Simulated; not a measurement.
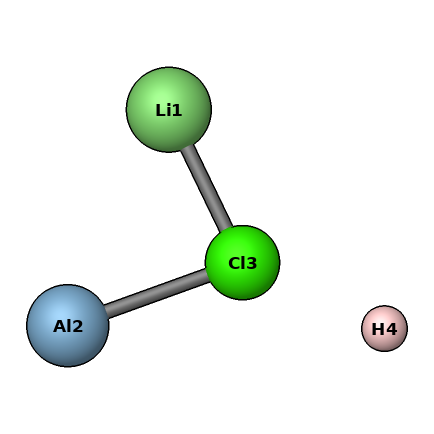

The questions are on Mulliken charges. Computed geometry: PBE-D4/def2-SVP optimisation. No frequency run is at hand to confirm it as a minimum. Level of theory: RKS PBE-D4/def2-SVP.

Q: Which atom carries the highest charge (most positive or least negative)?

A: Li1 (0.34 e).

Q: And the lowest?

A: Cl3 (−0.24 e).

List the Mulliken charges.

```json
{"atom": "Li1", "value (e)": "0.34"}
{"atom": "Al2", "value (e)": "0.12"}
{"atom": "Cl3", "value (e)": "−0.24"}
{"atom": "H4", "value (e)": "−0.23"}
```

Mulliken values depend strongly on the basis set and can even reverse the polarity of a bond.

The run behind this (4 atoms in its input) took 7 s (wall time) on 2 threads of Arm Neoverse V2. The host was shared, so the time is rough. The program was a development build.
